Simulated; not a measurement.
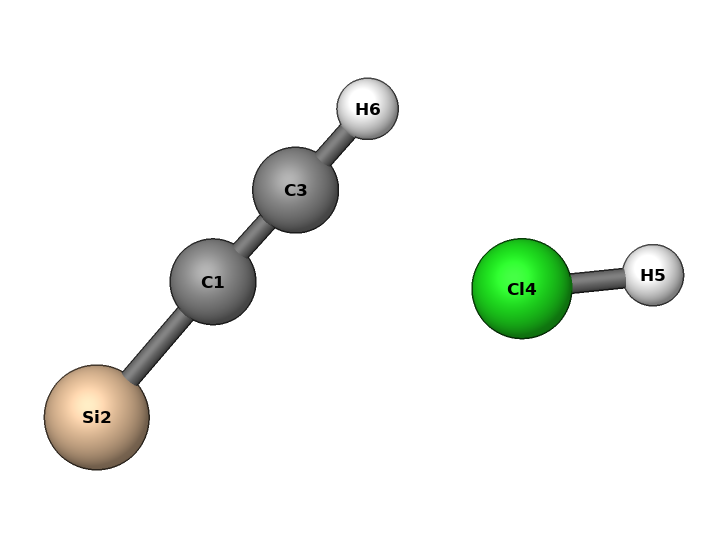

The questions are on Mulliken charges. Charge +1, singlet. The computed structure is the end point of a PBE0-D4/def2-TZVP optimisation. No frequency run is at hand to confirm it as a minimum. Method: RKS PBE0-D4/def2-TZVP.

Q: Which atom carries the highest charge (most positive or least negative)?

A: Si2 (0.79 e).

Q: And the lowest?

A: Cl4 (−0.24 e).

List the Mulliken charges.

```json
{"atom": "C1", "value (e)": "−0.11"}
{"atom": "Si2", "value (e)": "0.79"}
{"atom": "C3", "value (e)": "0.03"}
{"atom": "Cl4", "value (e)": "−0.24"}
{"atom": "H5", "value (e)": "0.28"}
{"atom": "H6", "value (e)": "0.26"}
```

Mulliken values depend strongly on the basis set and can even reverse the polarity of a bond.

Time and hardware: the PBE0-D4/def2-TZVP run behind this (6 atoms in its input) took 32 s of wall time on 2 threads of Arm Neoverse V2. The host was shared, and the program was a development build.
